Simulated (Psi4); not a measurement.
## Run report: NF₃, excited-state calculation

- system: NF₃, SMILES FN(F)F
- method: TDDFT (PBE)/6-311+G**, RKS (Psi4 1.11)

The geometry comes from this level: GFN2-xTB.

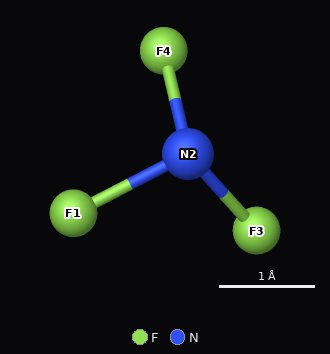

Fig. 1: The structure (ball-and-stick view, seen at a tilt; atoms are numbered from 1 in the order of the input). Bond lengths as drawn: F–N 1.36 Å.

Input (job.dat)
```python
memory 1600 mb

molecule {
  F      1.17739386    -0.00105825     2.02291402
  N      0.64496353    -0.13537998    -0.48573520
  F     -1.20150677    -1.91671141    -0.60114078
  F     -0.62085062     2.05316854    -0.93603804
  units bohr
  symmetry c1
}

set basis 6-311+G**
set puream true
set scf_type pk
set dft_radial_points 99
set dft_spherical_points 590
set save_jk true

from psi4.driver.procrouting.response.scf_response import tdscf_excitations
E, wfn = energy('pbe', return_wfn=True)
states = tdscf_excitations(wfn, states=8, tda=False)
```

Hardware: 1 thread of Intel Xeon (Sapphire Rapids), 64 GiB of memory available, shared host.

Command:
```bash
psi4 -n 1 job.dat job.out
```

The program's output
```
Psi4 1.11 release

   => Loading Basis Set <=

    Name: 6-311+G**
    Role: ORBITAL
    Keyword: BASIS

         ---------------------------------------------------------
                                   SCF
                              RKS Reference
                        1 Threads,   1525 MiB Core
         ---------------------------------------------------------

  ==> Geometry <==

    Molecular point group: c1
    Full point group: C1

    Geometry (in Bohr), charge = 0, multiplicity = 1:

       Center              X                  Y                   Z               Mass
    ------------   -----------------  -----------------  -----------------  -----------------
         F            1.222772494087    -0.010588432958     1.988738444361    18.998403162730
         N            0.690342164087    -0.144910162958    -0.519910775639    14.003074004430
         F           -1.156128135913    -1.926241592958    -0.635316355639    18.998403162730
         F           -0.575471985913     2.043638357042    -0.970213615639    18.998403162730

  Running in c1 symmetry.

  Rotational constants: A =      0.35972  B =      0.35957  C =      0.19547 [cm^-1]
  Rotational constants: A =  10784.19364  B =  10779.73082  C =   5859.90056 [MHz]
  Nuclear repulsion =  133.948493366805536

  Charge       = 0
  Multiplicity = 1
  Electrons    = 34
  Nalpha       = 17
  Nbeta        = 17

  ==> Algorithm <==

  SCF Algorithm Type is PK.
  DIIS enabled.
  MOM disabled.
  Fractional occupation disabled.
  Guess Type is SAD.
  Energy threshold   = 1.00e-06
  Density threshold  = 1.00e-06
  Integral threshold = 1.00e-12

  ==> Primary Basis <==

  Basis Set: 6-311+G**
    Blend: 6-311+G**
    Number of shells: 40
    Number of basis functions: 88
    Number of Cartesian functions: 92
    Spherical Harmonics?: true
    Max angular momentum: 2

  ==> DFT Potential <==

   => LibXC <=

    Version 7.1.2

   => Composite Functional: PBE <=

    PBE GGA Exchange-Correlation Functional

    Deriv               =              1
    GGA                 =           TRUE
    Meta                =          FALSE

    Exchange Hybrid     =          FALSE
    MP2 Hybrid          =          FALSE

   => Exchange Functionals <=

    1.0000     XC_GGA_X_PBE

   => Correlation Functionals <=

    1.0000     XC_GGA_C_PBE

   => LibXC Density Thresholds  <==

    XC_GGA_C_PBE:  1.00E-12
    XC_GGA_X_PBE:  1.00E-15

   => Molecular Quadrature <=

    Radial Scheme          =       TREUTLER
    Pruning Scheme         =           NONE
    Nuclear Scheme         =       TREUTLER

    Blocking Scheme        =         OCTREE
    BS radius alpha        =              1
    Pruning alpha          =              1
    Radial Points          =             99
    Spherical Points       =            590
    Total Points           =         228731
    Total Blocks           =           1744
    Max Points             =            256
    Max Functions          =             88
    Weights Tolerance      =       1.00E-15

  ==> Integral Setup <==

  Using in-core PK algorithm.
   Calculation information:
      Number of atoms:                   4
      Number of AO shells:              40
      Number of primitives:             76
      Number of atomic orbitals:        92
      Number of basis functions:        88

      Integral cutoff                 1.00e-12
      Number of threads:                 1

  Performing in-core PK
  Using 15338972 doubles for integral storage.
  We computed 311633 shell quartets total.
  Whereas there are 336610 unique shell quartets.

  ==> DiskJK: Disk-Based J/K Matrices <==

    J tasked:                  Yes
    K tasked:                   No
    wK tasked:                  No
    Memory [MiB]:              657
    Schwarz Cutoff:          1E-12

  Cached 100.0% of DFT collocation blocks in 0.475 [GiB].

  Minimum eigenvalue in the overlap matrix is 2.8126427433E-03.
  Reciprocal condition number of the overlap matrix is 4.2790647190E-04.
    Using symmetric orthogonalization.

  ==> Pre-Iterations <==

  SCF Guess: Superposition of Atomic Densities via on-the-fly atomic UHF (no occupation information).

   -------------------------
    Irrep   Nso     Nmo
   -------------------------
     A         88      88
   -------------------------
    Total      88      88
   -------------------------

  ==> Iterations <==

                        Total Energy        Delta E     RMS |[F,P]|

   @RKS iter SAD:  -353.73244507305509   -3.53732e+02   0.00000e+00
   @RKS iter   1:  -353.82799843327803   -9.55534e-02   5.11693e-03 DIIS/ADIIS
   @RKS iter   2:  -353.70362836844583    1.24370e-01   8.96197e-03 DIIS/ADIIS
   @RKS iter   3:  -353.86986799942662   -1.66240e-01   1.84720e-03 DIIS/ADIIS
   @RKS iter   4:  -353.87982587359414   -9.95787e-03   3.57072e-04 DIIS/ADIIS
   @RKS iter   5:  -353.88019774131521   -3.71868e-04   3.73259e-05 DIIS
   @RKS iter   6:  -353.88020053000798   -2.78869e-06   5.02472e-06 DIIS
   @RKS iter   7:  -353.88020057032952   -4.03215e-08   2.87151e-06 DIIS
   @RKS iter   8:  -353.88020058991066   -1.95811e-08   5.15059e-07 DIIS
  Energy and wave function converged.

  ==> Post-Iterations <==

   Electrons on quadrature grid:
      Ntotal   =   34.0000004024 ; deviation = 4.024e-07

    Orbital Energies [Eh]
    ---------------------

    Doubly Occupied:

       1A    -24.336783     2A    -24.336764     3A    -24.336739
       4A    -14.267665     5A     -1.299762     6A     -1.167957
       7A     -1.167913     8A     -0.766227     9A     -0.597886
      10A     -0.597865    11A     -0.534031    12A     -0.445451
      13A     -0.445423    14A     -0.403038    15A     -0.403012
      16A     -0.385283    17A     -0.309174

    Virtual:

      18A     -0.045562    19A     -0.035442    20A     -0.035382
      21A      0.034259    22A      0.079174    23A      0.084605
      24A      0.084613    25A      0.192158    26A      0.192161
      27A      0.213051    28A      0.213054    29A      0.221146
      30A      0.287695    31A      0.299246    32A      0.323133
      33A      0.323140    34A      0.365230    35A      0.390739
      36A      0.390743    37A      0.703176    38A      0.708563
      39A      0.708575    40A      1.066863    41A      1.066919
      42A      1.100097    43A      1.206966    44A      1.206993
      45A      1.241728    46A      1.295202    47A      1.330479
      48A      1.374882    49A      1.374901    50A      1.765279
      51A      1.765298    52A      1.805958    53A      1.805977
      54A      1.806060    55A      2.077057    56A      2.118902
      57A      2.118988    58A      3.297407    59A      3.297487
      60A      3.339424    61A      3.560793    62A      3.598281
      63A      3.598307    64A      3.602281    65A      3.607600
      66A      3.625131    67A      3.625160    68A      3.672194
      69A      3.672212    70A      3.872478    71A      3.872554
      72A      3.887529    73A      4.400581    74A      4.838145
      75A      4.838268    76A      6.048334    77A      6.048377
      78A      6.074465    79A      6.150135    80A      6.171049
      81A      6.171058    82A      6.174481    83A      6.483447
      84A      6.483662    85A     34.818384    86A     66.229019
      87A     66.229060    88A     66.289895

    Final Occupation by Irrep:
              A
    DOCC [    17 ]
    NA   [    17 ]
    NB   [    17 ]

  @RKS Final Energy:  -353.88020058991066

   => Energetics <=

    Nuclear Repulsion Energy =            133.9484933668055362
    One-Electron Energy =                -757.0854328839419622
    Two-Electron Energy =                 307.0702788003383148
    DFT Exchange-Correlation Energy =     -37.8135398731125605
    Empirical Dispersion Energy =           0.0000000000000000
    VV10 Nonlocal Energy =                  0.0000000000000000
    Total Energy =                       -353.8802005899106575

Computation Completed

Properties will be evaluated at   0.000000,   0.000000,   0.000000 [a0]

Properties computed using the SCF density matrix

 Multipole Moments:

 ------------------------------------------------------------------------------------
     Multipole            Electronic (a.u.)      Nuclear  (a.u.)        Total (a.u.)
 ------------------------------------------------------------------------------------

 L = 1.  Multiply by 2.5417464519 to convert [e a0] to [Debye]
 Dipole X            :         -0.2255428            0.2529465            0.0274037
 Dipole Y            :          0.0474945           -0.0530962           -0.0056017
 Dipole Z            :          0.1700791           -0.1904992           -0.0204201
 Magnitude           :                                                    0.0346313

 ------------------------------------------------------------------------------------

	total time  =          5 seconds =       0.08 minutes

******************************************************************************************
**********                               WARNING                                **********
**********       The names of excited state variables changed between 1.5       **********
**********     and 1.6. For a quick solution, remove the symmetry specifier     **********
**********   from the variable name. For full details, see 'Notes on Psivars'   **********
**********                        in the documentation.                         **********
******************************************************************************************

         ---------------------------------------------------------
                         TDSCF excitation energies
         ---------------------------------------------------------

  ==> Options <==

     Residual threshold  : 1.0000e-04
     Initial guess       : denominators
     Reference           : RHF
     Solver type         : RPA (Hamiltonian)

  ==> Requested Excitations <==

      8 singlet states with A symmetry

  ==> Seeking the lowest 8 singlet states with A symmetry

                        Generalized Hamiltonian Solver

  ==> Options <==

    Max number of iterations        = 60
    Eigenvector tolerance           = 1.0000e-04
    Max number of expansion vectors = 1600

  => Iterations <=
                              Max[D[value]]     Max[|R|]   # vectors
  HamiltonianSolver iter   1:   3.71605e-01  2.36640e-01     32
  HamiltonianSolver iter   2:   1.11875e-02  8.93089e-02     40
  HamiltonianSolver iter   3:   7.19838e-04  2.64572e-02     56
  HamiltonianSolver iter   4:   6.18148e-05  9.02882e-03     72
  HamiltonianSolver iter   5:   3.94161e-06  3.41850e-03     88
  HamiltonianSolver iter   6:   4.82282e-07  1.23523e-03    104
  HamiltonianSolver iter   7:   4.76093e-08  4.66872e-04    120
  HamiltonianSolver iter   8:   5.77207e-09  1.90592e-04    136
  HamiltonianSolver iter   9:   9.58053e-10  7.89469e-05    142      Converged

******************************************************************************************
**********                               WARNING                                **********
**********  Length-gauge rotatory strengths are **NOT** gauge-origin invariant  **********
******************************************************************************************

                                    Excitation Energy         Total Energy        Oscillator Strength             Rotatory Strength
     #   Sym: GS->ES (Trans)        au              eV              au          au (length)    au (velocity)    au (length)    au (velocity)
    ---- -------------------- --------------- --------------- --------------- --------------- --------------- --------------- ---------------
     1        A->A (1 A)       0.27658         7.52607        -353.60362       0.0130          0.0167          0.0000          0.0000
     2        A->A (1 A)       0.31051         8.44946        -353.56969       0.0486          0.0567          0.0000          0.0000
     3        A->A (1 A)       0.31057         8.45095        -353.56963       0.0486          0.0567         -0.0000         -0.0000
     4        A->A (1 A)       0.34737         9.45238        -353.53283       0.0000          0.0000         -0.0000         -0.0000
     5        A->A (1 A)       0.34859         9.48556        -353.53161       0.0039          0.0040          0.0000          0.0000
     6        A->A (1 A)       0.35689         9.71147        -353.52331       0.0010          0.0007         -0.0000         -0.0000
     7        A->A (1 A)       0.35692         9.71237        -353.52328       0.0010          0.0007          0.0000          0.0000
     8        A->A (1 A)       0.37106         10.09701       -353.50914       0.0001          0.0001          0.0000          0.0000

Contributing excitations and de-excitations
Only contributions with abs(coeff) > 1.00e-01 will be printed:

Excited State    1 (1 A):   0.27658 au   164.74 nm f = 0.0130
  Sums of squares: Xssq =  1.001805e+00; Yssq =  1.804645e-03; Xssq - Yssq =  1.000000e+00
     17a  ->  18a    -0.994773 (98.957%)

Excited State    2 (1 A):   0.31051 au   146.74 nm f = 0.0486
  Sums of squares: Xssq =  1.006176e+00; Yssq =  6.175517e-03; Xssq - Yssq =  1.000000e+00
     15a  ->  18a    -0.124060 ( 1.539%)
     16a  ->  20a    -0.122650 ( 1.504%)
     17a  ->  19a     0.965196 (93.160%)

Excited State    3 (1 A):   0.31057 au   146.71 nm f = 0.0486
  Sums of squares: Xssq =  1.006171e+00; Yssq =  6.171200e-03; Xssq - Yssq =  1.000000e+00
     14a  ->  18a     0.124056 ( 1.539%)
     16a  ->  19a    -0.122835 ( 1.509%)
     17a  ->  20a    -0.965157 (93.153%)

Excited State    4 (1 A):   0.34737 au   131.17 nm f = 0.0000
  Sums of squares: Xssq =  1.000313e+00; Yssq =  3.128703e-04; Xssq - Yssq =  1.000000e+00
     14a  ->  19a    -0.139124 ( 1.936%)
     15a  ->  20a     0.139262 ( 1.939%)
     16a  ->  18a    -0.976071 (95.271%)

Excited State    5 (1 A):   0.34859 au   130.71 nm f = 0.0039
  Sums of squares: Xssq =  1.000599e+00; Yssq =  5.985738e-04; Xssq - Yssq =  1.000000e+00
     17a  ->  21a    -0.997179 (99.437%)

Excited State    6 (1 A):   0.35689 au   127.67 nm f = 0.0010
  Sums of squares: Xssq =  1.000197e+00; Yssq =  1.971165e-04; Xssq - Yssq =  1.000000e+00
     14a  ->  18a     0.478775 (22.923%)
     14a  ->  20a    -0.116210 ( 1.350%)
     15a  ->  18a     0.127495 ( 1.625%)
     15a  ->  19a     0.116497 ( 1.357%)
     16a  ->  19a     0.823942 (67.888%)
     16a  ->  20a    -0.193412 ( 3.741%)

Excited State    7 (1 A):   0.35692 au   127.66 nm f = 0.0010
  Sums of squares: Xssq =  1.000196e+00; Yssq =  1.956996e-04; Xssq - Yssq =  1.000000e+00
     14a  ->  18a    -0.125428 ( 1.573%)
     14a  ->  19a     0.117750 ( 1.387%)
     15a  ->  18a     0.479981 (23.038%)
     15a  ->  20a     0.116720 ( 1.362%)
     16a  ->  19a    -0.194358 ( 3.777%)
     16a  ->  20a    -0.823140 (67.756%)

Excited State    8 (1 A):   0.37106 au   122.79 nm f = 0.0001
  Sums of squares: Xssq =  1.000176e+00; Yssq =  1.761907e-04; Xssq - Yssq =  1.000000e+00
     14a  ->  19a    -0.739624 (54.704%)
     15a  ->  20a     0.630920 (39.806%)
     16a  ->  18a     0.186763 ( 3.488%)

******************************************************************************************
**********                               WARNING                                **********
**********       The names of excited state variables changed between 1.5       **********
**********     and 1.6. For a quick solution, remove the symmetry specifier     **********
**********   from the variable name. For full details, see 'Notes on Psivars'   **********
**********                        in the documentation.                         **********
******************************************************************************************

    Psi4 run time: 0:00:49.61
```

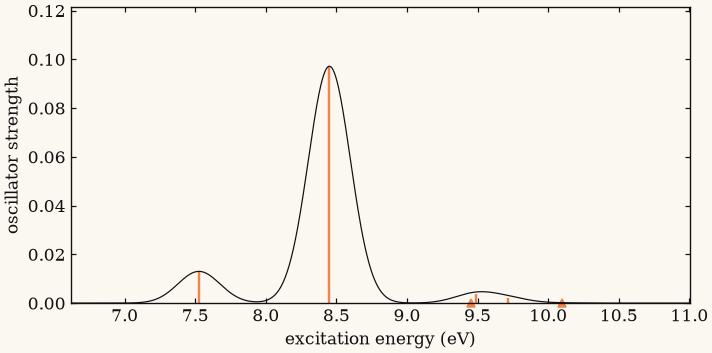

Fig. 2: Computed excitations as sticks (degenerate states added up, dark ones marked on the axis), with a Gaussian envelope of 0.35 eV full width at half maximum, scaled to the tallest. Of the 8 states the lowest lies at 7.53 eV (f = 0.013); the strongest line is at 8.45 eV, or 147 nm (f = 0.097, summed over 2 states that lie within 0.004 eV).

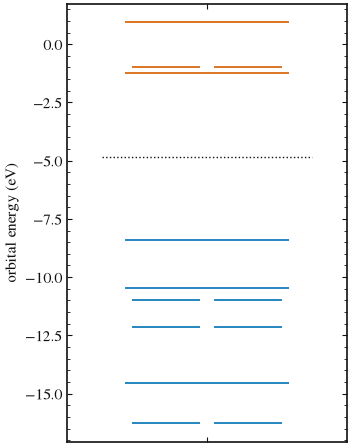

Fig. 3: Orbital energies near the frontier; the dotted line parts filled from empty levels, and levels within 0.02 eV of each other stand side by side. Highest filled −8.41 eV, lowest empty −1.24 eV, 7.17 eV apart.

Summary

| quantity | value |
| --- | --- |
| outcome | converged |
| total energy | −353.880201 hartree |
| basis functions | 88 |
| HOMO | −8.41 eV |
| LUMO | −1.24 eV |
| dipole moment | 0.09 D |
| lowest excitation | 7.53 eV |
| wall time | 51 s |
| peak memory | 0.83 GiB |
